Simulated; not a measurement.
# Simulated STM of Pt(110)-(2x1)-S added row, part 2 of 3

Wanted: filled- and empty-state images of Pt(110)-(2x1)-S added row.

Plane-wave DFT, LDA, built-in PAW (the session's first sound run).

So far, work function, upper face (eV): step 2 (relaxing the slab) 5.10.

## (3) Band densities for the images

This step: plane-wave DFT, LDA, built-in PAW; Tersoff-Hamann images.

In the Tersoff-Hamann model the current follows the density of the states between the Fermi level and the bias, at the tip's place. That density is a faint tail, so the mesh is dense, empty bands are added and converged tightly, and narrow windows give the spectrum.

File input.yaml:

```yaml
crystal:
  lattice:
    - [3.92, 0.0, 0.0]
    - [0.0, 5.5437171645, 0.0]
    - [0.0, 0.0, 23.4437171645]
  atoms:
    - { symbol: Pt, position: [0.0, 0.0, 0.3625704892] }
    - { symbol: Pt, position: [0.0, 0.5, 0.3625704892] }
    - { symbol: Pt, position: [0.5, 0.25, 0.4216877905] }
    - { symbol: Pt, position: [0.5, 0.75, 0.4216877905] }
    - { symbol: Pt, position: [0.0, 0.0, 0.4746290962] }
    - { symbol: Pt, position: [0.0, 0.5, 0.4841642671] }
    - { symbol: Pt, position: [0.5, 0.2618756206, 0.5403299217] }
    - { symbol: Pt, position: [0.5, 0.7381243794, 0.5403299217] }
    - { symbol: Pt, position: [0.0, 0.0, 0.5860840973] }
    - { symbol: S, position: [0.5, 0.0, 0.6284153057] }
kpoints:
  mp_grid: { grid: [16, 12, 1] }
hamiltonian:
  xc: lda
scf:
  occupations: { method: fermi_dirac, width: 0.05 }
  convergence: { dr2_threshold: 1.0e-09 }
  n_extra_bands: 22
efield:
  axis: 3
  dipole_correction: true
  ramp_position: 0.97
  ramp_width: 0.06
output:
  band_densities:
    - { e_range: [-0.2, 0] }
    - { e_range: [-0.7, 0] }
    - { e_range: [-1.5, 0] }
    - { e_range: [0, 0.2] }
    - { e_range: [0, 0.7] }
    - { e_range: [0, 1.5] }
    - { e_range: [-2.0, -1.8] }
    - { e_range: [-1.8, -1.6] }
    - { e_range: [-1.6, -1.4] }
    - { e_range: [-1.4, -1.2] }
    - { e_range: [-1.2, -1.0] }
    - { e_range: [-1.0, -0.8] }
    - { e_range: [-0.8, -0.6] }
    - { e_range: [-0.6, -0.4] }
    - { e_range: [-0.4, -0.2] }
    - { e_range: [0.2, 0.4] }
    - { e_range: [0.4, 0.6] }
    - { e_range: [0.6, 0.8] }
    - { e_range: [0.8, 1.0] }
    - { e_range: [1.0, 1.2] }
    - { e_range: [1.2, 1.4] }
    - { e_range: [1.4, 1.6] }
    - { e_range: [1.6, 1.8] }
    - { e_range: [1.8, 2.0] }
  band_residual_tolerance: 0.0001
  dos: { projected: true, e_range: [-5, 4] }
  write_potential: true
  write_density: true
  volumetric_format: npy
```

The run is started by

```
$ dft run input.yaml --threads 4 --pin off --max-ram 6144MiB --backend cpu --events-out ev --progress --plain --runs-dir out
```

Numbers of over 12 decimals in the logs are rounded to 6 here.

The log of the run:

```text
[...]
Crystal: 10 atoms, lattice volume = 509.464 Å³
Basis set: ecut = 420 eV, 9973 PW (Γ)
Bands: 106, of which v1, the nominal top of the filled ones, is band 84 counted from 1 (83 counted from 0)
Symmetry: 4 space group operations
[...]
k-points: 63 of 192
[...]
SCF iter   1: F=—  HF=-111069.644770 eV  |F-HF|=—  |Δ(HF+E_count)|=         —  Δρ=1.55e-2  dr2=1.59e1  ethr=1.77e-3  p=-0.029 e·Å  D=-1.04e-2 V/Å  ΔV_dip=0.24 eV  dr2_dipole=5.37e0  V_vac-E_F(+/−)=5.46/5.21 eV  ⟨swp⟩=7.9  Hψ=30269  notcnv=0  defer=402
[...]
SCF iter  15: F=-111069.271084 eV  HF=-111069.271084 eV  |F-HF|=0.00e0  |Δ(HF+E_count)|=   7.68e-9  Δρ=1.53e-7  dr2=3.11e-10  ethr=1.00e-12  p=0.069 e·Å  D=2.45e-2 V/Å  ΔV_dip=-0.57 eV  dr2_dipole=1.42e-11  V_vac-E_F(+/−)=5.07/5.64 eV  ⟨swp⟩=20.3  Hψ=28766  notcnv=0
SCF 1 converged in 15 iterations: F = -111069.271084 eV  dr2 = 3.11e-10
[...]
SCF converged after 15 iterations
Free energy (F): -111069.271084 eV
[...]
Internal energy: -111069.131440 eV  (E = F + TS)
E sigma→0 (E₀):  -111069.201262 eV
Entropy (-TS):   -0.139643 eV (-13.964 meV/atom)
Fermi energy:    2.635519 eV
Dipole field:    D = 0.024479 V/Å  (p = 0.068921 e·Å, saw-weighted, corrected)
Work function:   Φ+ = 5.0705 eV   Φ− = 5.6444 eV
[...]
--- Band table (eV; the first three rows and the last of 63) ---
  k-point 0: bands = [... 80 lower, 2.4900, 2.5954, 2.7082, 2.9571, 2.9590, 3.0882, 3.8144, 3.9765, ... 18 higher]
  k-point 1: bands = [... 80 lower, 2.4399, 2.5765, 2.6377, 2.9130, 2.9911, 2.9971, 3.7301, 3.9425, ... 18 higher]
  k-point 2: bands = [... 80 lower, 2.4253, 2.5334, 2.5357, 2.7731, 2.8992, 2.9783, 3.2860, 3.4152, ... 18 higher]
  k-point 62: bands = [... 80 lower, 1.8756, 2.0208, 2.1181, 2.2702, 2.6621, 2.8149, 3.0109, 3.1103, ... 18 higher]
--- Band densities, each state counted as filled ---
  window                                       electrons  max residual (eV)  cut levels
  e_range: [-0.2, 0]                            3.270833             5.3e-6           0
  e_range: [-0.7, 0]                           10.406250             5.3e-6           0
  e_range: [-1.5, 0]                           21.187500             5.3e-6           0
  e_range: [0, 0.2]                             3.302083             2.5e-5           0
  e_range: [0, 0.7]                             6.885417             4.7e-5           0
  e_range: [0, 1.5]                             9.333333             4.7e-5           0
  e_range: [-2, -1.8]                           3.270833             2.8e-6           0
  e_range: [-1.8, -1.6]                         3.437500             2.8e-6           0
  e_range: [-1.6, -1.4]                         2.666667             2.7e-6           0
  e_range: [-1.4, -1.2]                         2.500000             2.8e-6           0
  e_range: [-1.2, -1]                           2.229167             2.8e-6           0
  e_range: [-1, -0.8]                           3.031250             2.8e-6           0
  e_range: [-0.8, -0.6]                         2.843750             2.8e-6           0
  e_range: [-0.6, -0.4]                         3.281250             2.8e-6           0
  e_range: [-0.4, -0.2]                         2.552083             2.7e-6           0
  e_range: [0.2, 0.4]                           2.166667             2.7e-5           0
  e_range: [0.4, 0.6]                           0.687500             4.5e-5           0
  e_range: [0.6, 0.8]                           1.093750             4.7e-5           0
  e_range: [0.8, 1]                             0.500000             3.7e-5           0
  e_range: [1, 1.2]                             0.489583             2.2e-5           0
  e_range: [1.2, 1.4]                           0.864583             3.7e-5           0
  e_range: [1.4, 1.6]                           0.614583             3.5e-5           0
  e_range: [1.6, 1.8]                           0.666667             4.6e-5           0
  e_range: [1.8, 2]                             0.739583             3.3e-5           0
```

The job ended after 1.7 min (4 threads of Intel Xeon Platinum 8488C (Sapphire Rapids), shared host; peak memory 3.7 GiB; 6.7 min of CPU time).

In the SCF lines HF is the Harris–Foulkes energy and dr2 the Hartree energy of the density residual, in eV; the loop may stop once dr2 is under the threshold and the program's other checks hold. Hψ counts applications of the Hamiltonian.

Numbers from this step:

```
energy at zero smearing        : -111069.2013 eV
work function, upper face      : 5.071 eV
work function, lower face      : 5.644 eV
dipole along the normal        : 0.06892 e·Å
decay constant at -0.2 V       : 1.361 Å⁻¹
decay constant at -0.7 V       : 1.403 Å⁻¹
decay constant at -1.5 V       : 1.414 Å⁻¹
decay constant at +0.2 V       : 1.336 Å⁻¹
decay constant at +0.7 V       : 1.262 Å⁻¹
decay constant at +1.5 V       : 1.201 Å⁻¹
step between the vacuum levels : -0.5739 eV
```

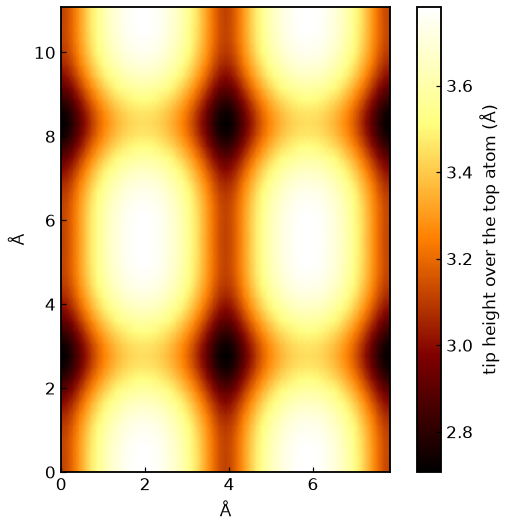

Tip height over the top atom over a1 and a2. Constant current at the density 1.935e-06 e/Å^3, sample bias +0.2 V. The cell is repeated, with its origin at the lower left corner.

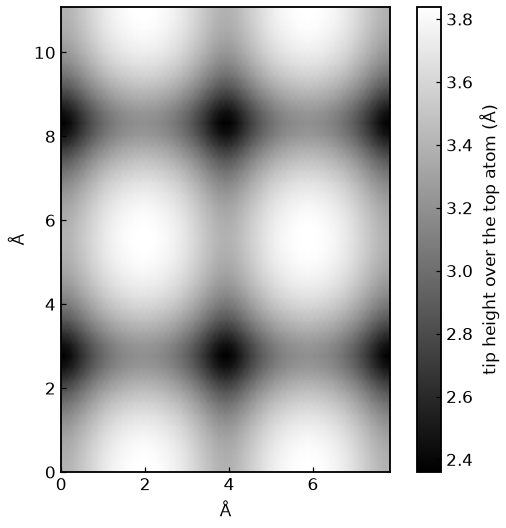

Tip height over the top atom over a1 and a2. Constant current at the density 7.897e-06 e/Å^3, sample bias +0.7 V. The cell is repeated, with its origin at the lower left corner.

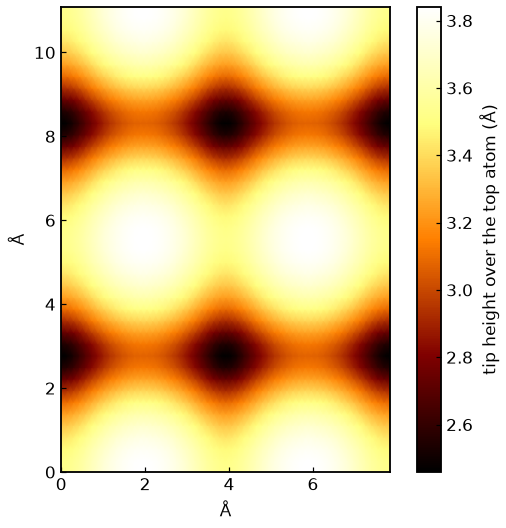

Tip height over the top atom over a1 and a2. Constant current at the density 1.580e-05 e/Å^3, sample bias +1.5 V. The cell is repeated, with its origin at the lower left corner.

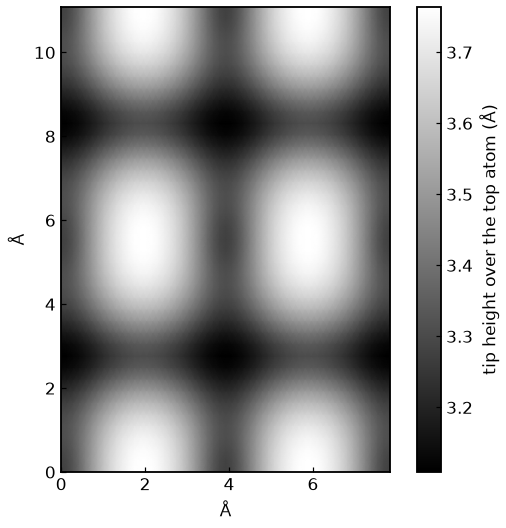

Tip height over the top atom over a1 and a2. Constant current at the density 1.158e-06 e/Å^3, sample bias -0.2 V. The cell is repeated, with its origin at the lower left corner.

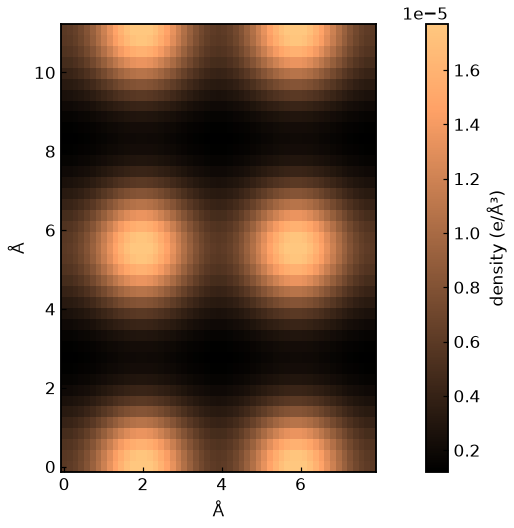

Density over a1 and a2. Constant height 3.5 Å over the top atom, sample bias -1.5 V. The cell is repeated, with its origin at the lower left corner.

The local density of states 4 A over the top atom by energy, zero at the Fermi level; values in e/(Å³ eV):

```
energy (eV)  mean over the cell  over S (atom 10)  over Pt (atom 9)
      -1.90              6.8e-7            2.2e-6            3.8e-7
      -1.70              7.5e-7            2.4e-6            5.1e-7
      -1.50              7.2e-7            2.2e-6            6.4e-7
      -1.30              7.2e-7            2.0e-6            7.8e-7
      -1.10              1.5e-6            4.0e-6            2.0e-6
      -0.90              1.1e-6            3.5e-6            1.2e-6
      -0.70              7.9e-7            2.0e-6            1.0e-6
      -0.50              7.5e-7            1.9e-6            8.2e-7
      -0.30              6.5e-7            1.7e-6            6.3e-7
      -0.10              1.5e-6            2.9e-6            8.7e-7
       0.10              2.5e-6            5.1e-6            1.4e-6
       0.30              4.2e-6            1.0e-5            3.8e-6
       0.50              9.9e-7            2.1e-6            1.2e-6
       0.70              7.2e-6            1.8e-5            9.2e-6
       0.90              8.1e-7            1.5e-6            9.5e-7
       1.10              2.4e-6            5.4e-6            3.8e-6
       1.30              4.0e-6            7.4e-6            6.1e-6
       1.50              2.3e-6            4.2e-6            2.4e-6
       1.70              3.9e-6            7.7e-6            4.2e-6
       1.90              3.0e-5            5.7e-5            4.0e-5
```

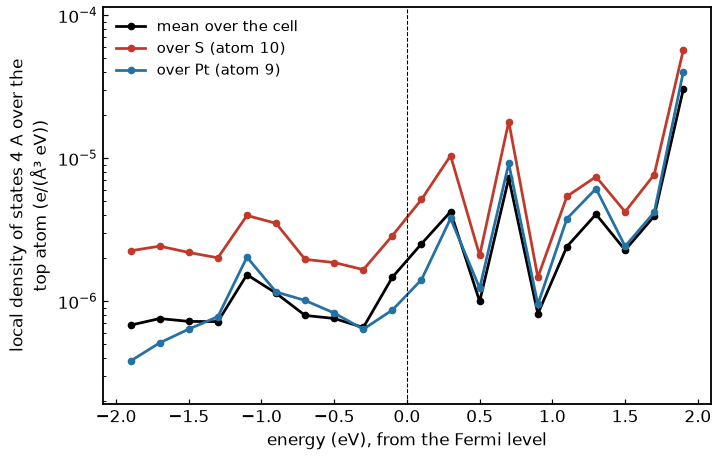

Local density of states 4 A over the top atom, plotted against energy.

States from 0 to 0.2 eV. Table of planar mean of the window's density by height over the top atom:

| height over the top atom (Å) | planar mean of the window's density (e/Å³) |
| --- | --- |
| 1.50 | 5.4e-4 |
| 1.75 | 2.7e-4 |
| 2.00 | 1.3e-4 |
| 2.25 | 6.3e-5 |
| 2.50 | 3.1e-5 |
| 2.75 | 1.5e-5 |
| 3.00 | 7.7e-6 |
| 3.25 | 3.8e-6 |
| 3.50 | 1.9e-6 |
| 3.75 | 9.8e-7 |
| 4.00 | 5.0e-7 |
| 4.25 | 2.6e-7 |
| 4.50 | 1.3e-7 |
| 4.75 | 7.0e-8 |
| 5.00 | 3.7e-8 |
| 5.25 | 1.9e-8 |
| 5.50 | 1.0e-8 |
| 5.75 | 5.5e-9 |
| 6.00 | 2.9e-9 |
| 6.25 | 1.6e-9 |
| 6.50 | 8.2e-10 |
| 6.75 | 4.4e-10 |
| 7.00 | 2.3e-10 |

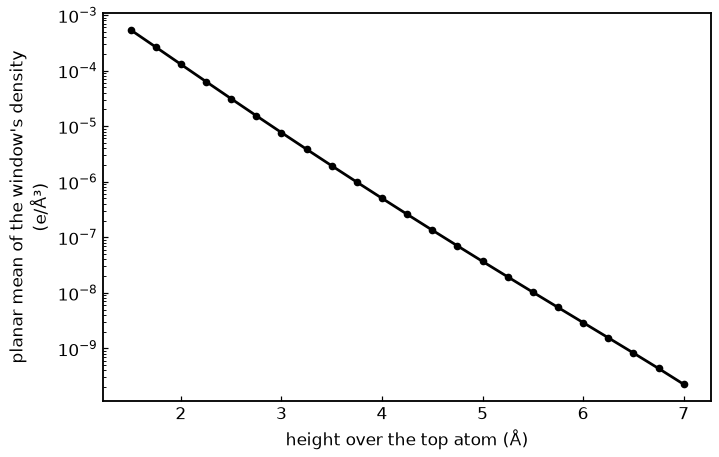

Planar mean of the window's density against height over the top atom.

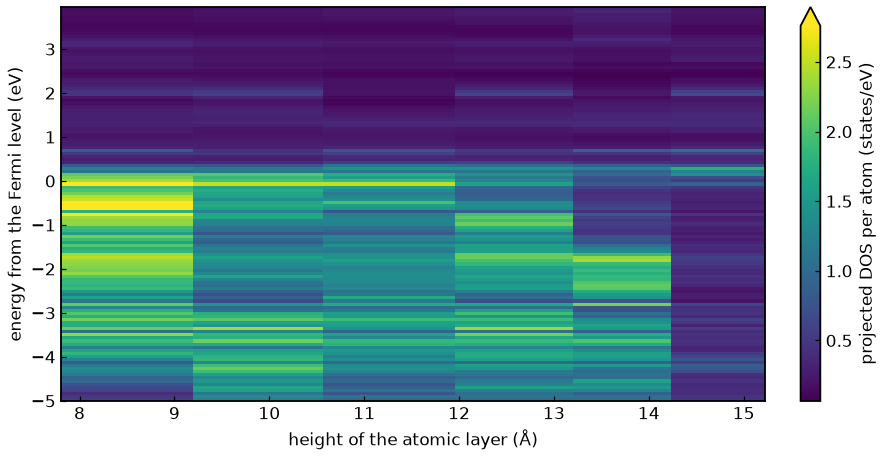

Projected DOS per atom over height of the atomic layer and energy from the Fermi level. Layers: Pt2 Pt2 Pt2 Pt2 Pt S from below.

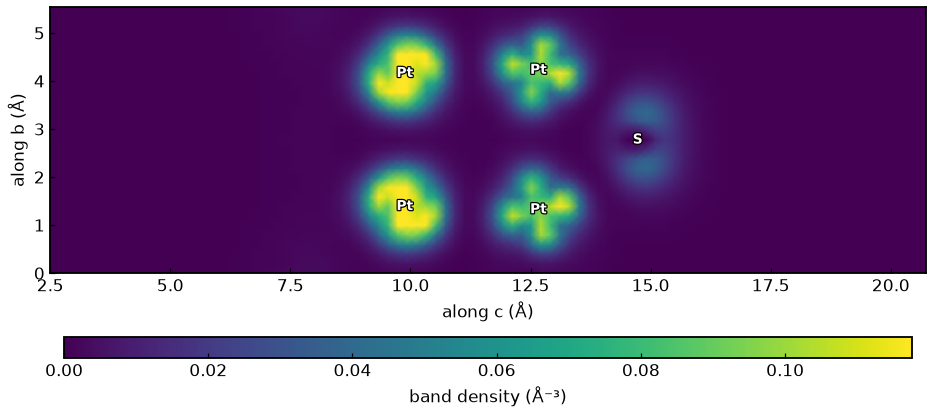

Band density in the cb plane at fractional x = 0.500, with atoms of Pt and S within 0.2 Å of it. The map starts off the cell's origin, so that atoms lie inside it. The far vacuum is left out of the map.

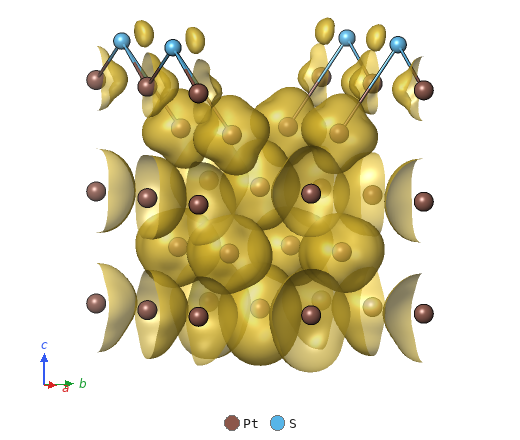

Surface of band density = 0.031 Å⁻³, which holds about 70 % of the integral of its size. 2×1×1 cells are drawn.

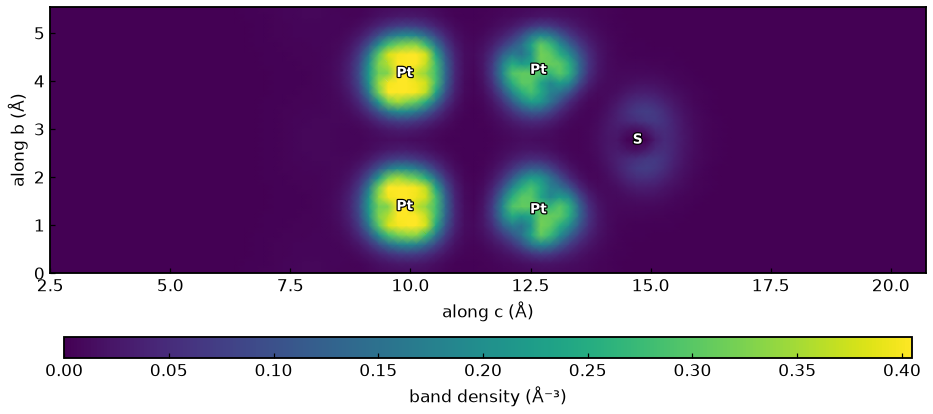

Band density in the cb plane at fractional x = 0.500, with atoms of Pt and S within 0.2 Å of it. The map starts off the cell's origin, so that atoms lie inside it. The far vacuum is left out of the map.

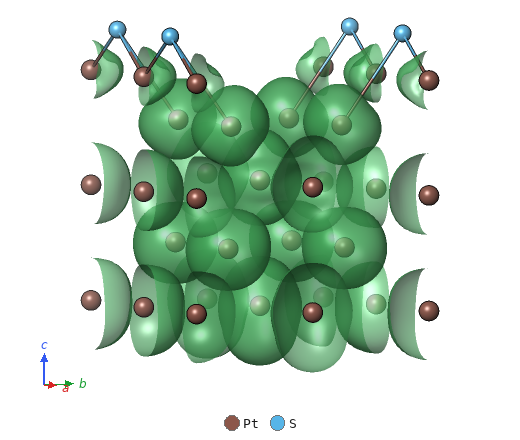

Surface of band density = 0.096 Å⁻³, which holds about 70 % of the integral of its size. 2×1×1 cells are drawn.

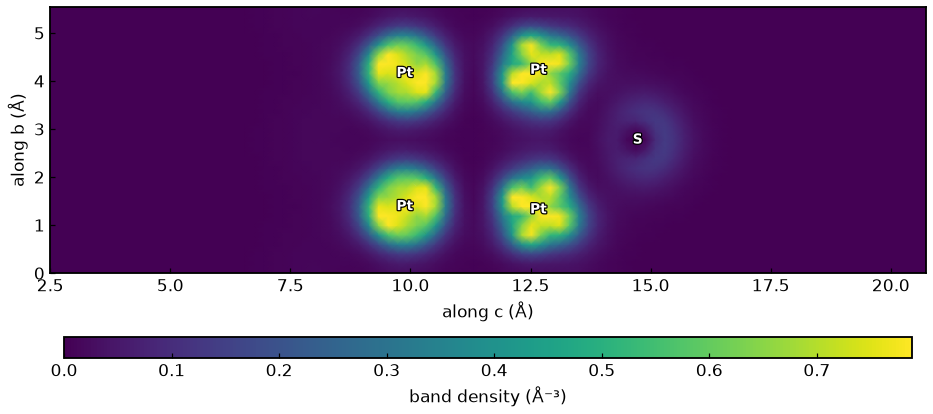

Band density in the cb plane at fractional x = 0.500, with atoms of Pt and S within 0.2 Å of it. The map starts off the cell's origin, so that atoms lie inside it. The far vacuum is left out of the map.

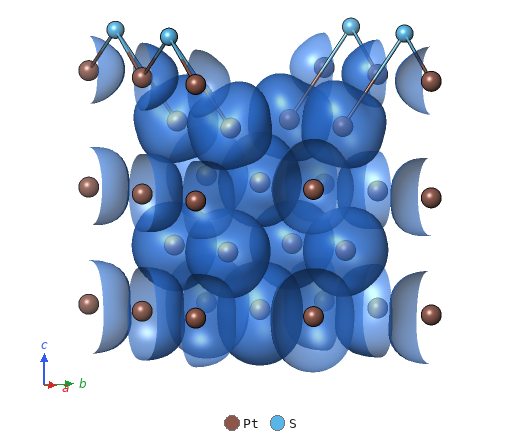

Surface of band density = 0.17 Å⁻³, which holds about 70 % of the integral of its size. 2×1×1 cells are drawn.

By hand: a state at energy E under a flat barrier decays with κ = 0.512 √(barrier in eV) Å⁻¹. For the window at +0.2 V the mean barrier is 5.07 − (+0.10) = 4.97 eV, so κ = 1.14 Å⁻¹ for states at the zone centre; the fit gives 1.34 Å⁻¹. It is larger, as for states with momentum along the surface, which decay faster.

Over the biases and setpoints the corrugation runs from 0.66 to 1.5 Å.

(Part 2 of 3 ends here.)

[Logs are printed without paths, hosts, clocks, repeated set-up lines and the standing remarks that a program may print on its own settings, such as how far it seeks lower states.]

[Hosts, paths, dates, database ids (printed as entryN), source tags and the programs' standing remarks are cut or masked in the printed files.]
